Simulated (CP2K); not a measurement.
# BH3O2 (SMILES OBO): PM6

What is the vertical ionisation energy of BH3O2 at PM6? 

Program for the calculation: CP2K 2026.2.

3 further runs of the same task are left out: 3 set aside as unsound or not needed.

**1. The molecule**

BH3O2: 6 atoms, total charge 0, spin state singlet. SMILES: `OBO`. The shape is that of a PBE0-D4/def2-TZVP optimisation. This is one conformer, not always the lowest.

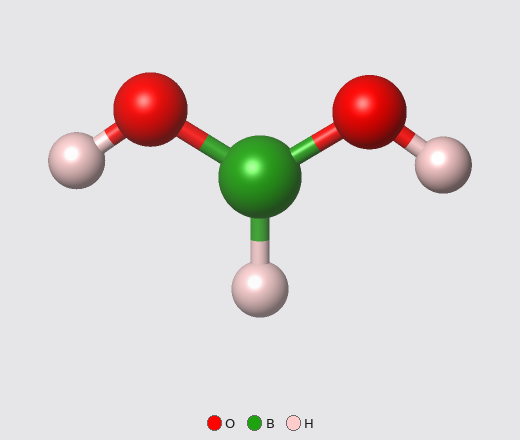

The structure, seen from a chosen angle (oxygen red, boron green, hydrogen pink).

**2. A single-point energy at PM6**

Contents of molecule.xyz:

```xyz
6

O     -1.176200    -0.524500    -0.251800
B      0.049500     0.028100    -0.072900
O      0.580600    -0.053800     1.172500
H     -1.494700    -0.433500    -1.150600
H      0.637800     0.565600    -0.976100
H      1.445200     0.354100     1.232800
```

Contents of mol.inp:

```
&GLOBAL
  PROJECT mol
  RUN_TYPE ENERGY
  PRINT_LEVEL MEDIUM
&END GLOBAL

&FORCE_EVAL
  METHOD QUICKSTEP
  &DFT
    &QS
      METHOD PM6
      EPS_DEFAULT 1.0E-10
      &SE
        &COULOMB
          CUTOFF [angstrom] 50
          RC_RANGE [angstrom] 0
        &END COULOMB
        &EXCHANGE
          CUTOFF [angstrom] 50
          RC_RANGE [angstrom] 0
        &END EXCHANGE
      &END SE
    &END QS
    # no periodic images
    &POISSON
      PERIODIC NONE
      POISSON_SOLVER ANALYTIC
    &END POISSON
    # self-consistent field
    &SCF
      SCF_GUESS ATOMIC
      EPS_SCF 1.0E-06
      MAX_SCF 80
      ADDED_MOS 2
      &DIAGONALIZATION
        ALGORITHM STANDARD
      &END DIAGONALIZATION
      &MIXING
        METHOD DIRECT_P_MIXING
        ALPHA 0.4
      &END MIXING
    &END SCF
    &PRINT
      &MOMENTS
        PERIODIC F
        REFERENCE COM
        MAX_MOMENT 1
      &END MOMENTS
      &MO ON
        ENERGIES T
        OCCUPATION_NUMBERS T
        NDIGITS 6
        &EACH
          QS_SCF 0
        &END EACH
        ADD_LAST NUMERIC
      &END MO
      &HIRSHFELD OFF
      &END HIRSHFELD
    &END PRINT
  &END DFT
  &SUBSYS
    &CELL
      ABC 12.9 11.1 12.4
      PERIODIC NONE
    &END CELL
    &TOPOLOGY
      COORD_FILE_NAME molecule.xyz
      COORD_FILE_FORMAT XYZ
      &CENTER_COORDINATES
      &END CENTER_COORDINATES
    &END TOPOLOGY
  &END SUBSYS
&END FORCE_EVAL
```

On the command line:

```bash
$ OMP_NUM_THREADS=1 cp2k.psmp -i mol.inp > mol.out 2>&1
```

Standard output:

```text
CP2K| version string:                                       CP2K version 2026.2
[...]
 GLOBAL| Method name                                                        CP2K
[...]
 GLOBAL| Run type                                                         ENERGY
[...]
                             - Atoms:                                          6
[...]
                             - Spherical basis functions:                     15
[...]
 Number of electrons:                                                         18
[...]
     1 P_Mix/Diag. 0.40E+00    0.0     0.77233685       -20.9408747756 -2.09E+01
[...]
    16 DIIS/Diag.  0.26E-06    0.0     0.00000086       -25.0457371925 -6.77E-11
  *** SCF run converged in    16 steps ***
  Core-core repulsion energy [eV]:                            797.05367514959016
  Core Hamiltonian energy [eV]:                             -1145.75103418451567
  Two-electron integral energy [eV]:                         -665.66361936267424
  Electronic energy [eV]:                                   -1478.58284386585274
  Total energy [eV]:                                         -681.52916871626257
  Atomic reference energy [eV]:                               675.36001657880558
  Heat of formation [kcal/mol]:                              -142.26403921964260
[...]
 SE_DIPOLE| Moment [Debye]         -1.42246535      -1.29950494       2.18438644
 SE_DIPOLE| Derivative [a.u.]       0.00000000       0.00000000       0.00000000
 ENERGY| Total FORCE_EVAL ( QS ) energy [hartree]            -25.045737192526332
[...]
```

Run time: 0.26 s. Hardware: 1 thread of Arm Neoverse V1, shared host.

**3. The doublet cation at the same level**

molecule.xyz is that of step 2.

Contents of job.inp:

```
&global
  project job
  run_type ENERGY
  print_level MEDIUM
&end global

&force_eval
  method Quickstep
  &dft
    charge 1
    multiplicity 2
    uks T
    &qs
      method PM6
      eps_default 1.0E-10
      &se
        &coulomb
          cutoff [angstrom] 50
          rc_range [angstrom] 0
        &end coulomb
        &exchange
          cutoff [angstrom] 50
          rc_range [angstrom] 0
        &end exchange
      &end se
    &end qs
    &poisson
      periodic NONE
      poisson_solver ANALYTIC
    &end poisson
    &scf
      scf_guess ATOMIC
      eps_scf 1.0E-06
      max_scf 100
      added_mos 8
      &diagonalization
        algorithm STANDARD
      &end diagonalization
      &mixing
        method DIRECT_P_MIXING
        alpha 0.4
      &end mixing
    &end scf
    &print
      &moments
        periodic F
        reference COM
        max_moment 1
      &end moments
      &mo ON
        energies T
        occupation_numbers T
        ndigits 6
        &each
          qs_scf 0
        &end each
        add_last NUMERIC
      &end mo
      &hirshfeld OFF
      &end hirshfeld
    &end print
  &end dft
  &subsys
    &cell
      abc 12.9 11.1 12.4
      periodic NONE
    &end cell
    &topology
      coord_file_name molecule.xyz
      coord_file_format XYZ
      &center_coordinates
      &end center_coordinates
    &end topology
  &end subsys
&end force_eval
```

On the command line:

```bash
$ OMP_NUM_THREADS=1 cp2k.psmp -i job.inp -o job.out
```

Standard output:

```text
CP2K| version string:                                       CP2K version 2026.2
[...]
 GLOBAL| Method name                                                        CP2K
[...]
 GLOBAL| Run type                                                         ENERGY
[...]
 *** WARNING in qs_environment.F:2191 :: More ADDED_MOs requested for beta ***
 *** spin than available.                                                  ***
 *** WARNING in qs_environment.F:2210 :: More added MOs requested than     ***
 *** available. The full set of unoccupied MOs will be used. Use           ***
 *** 'ADDED_MOS -1' to always use all available MOs and to get rid of this ***
[...]
                             - Atoms:                                          6
[...]
                             - Spherical basis functions:                     15
[...]
 Number of electrons:                                                          9
[...]
     1 P_Mix/Diag. 0.40E+00    0.0     0.41918285       -20.4307914292 -2.04E+01
[...]
    16 DIIS/Diag.  0.41E-06    0.0     0.00000066       -24.6413802874 -1.63E-10
  *** SCF run converged in    16 steps ***
  Core-core repulsion energy [eV]:                            797.05367514959016
  Core Hamiltonian energy [eV]:                             -1104.83754043141516
  Two-electron integral energy [eV]:                         -725.48438494555819
  Electronic energy [eV]:                                   -1467.57973290419432
  Total energy [eV]:                                         -670.52605775460427
  Atomic reference energy [eV]:                               675.36001657880558
  Heat of formation [kcal/mol]:                               111.47374751496974
[...]
 SE_DIPOLE| Moment [Debye]         -2.54353650      -2.32360441       3.90534269
 SE_DIPOLE| Derivative [a.u.]       0.00000000       0.00000000       0.00000000
 ENERGY| Total FORCE_EVAL ( QS ) energy [hartree]            -24.641380287355290
[...]
```

Wall time 0.3 s (1 thread of Arm Neoverse V1, shared host).

**4. What came out**

Level: PM6.

| quantity | value |
| --- | --- |
| singlet BH3O2: total energy | -25.04574 Eh |
| singlet BH3O2: dipole moment | 2.91 D |
| singlet BH3O2: HOMO energy | -11.15 eV |
| singlet BH3O2: LUMO energy | 1.42 eV |
| singlet BH3O2: HOMO–LUMO gap | 12.57 eV |
| singlet BH3O2: heat of formation | -142.3 kcal/mol |
| doublet cation: total energy | -24.64138 Eh |
| doublet cation: HOMO energy (highest over α and β) | -18.46 eV |
| doublet cation: LUMO energy (lowest over α and β) | -10.85 eV |
| doublet cation: heat of formation | 111.5 kcal/mol |
| vertical ionisation energy (to the doublet cation) | 11.003 eV |

Removing an electron at fixed nuclei costs 11.00 eV (1062 kJ/mol).
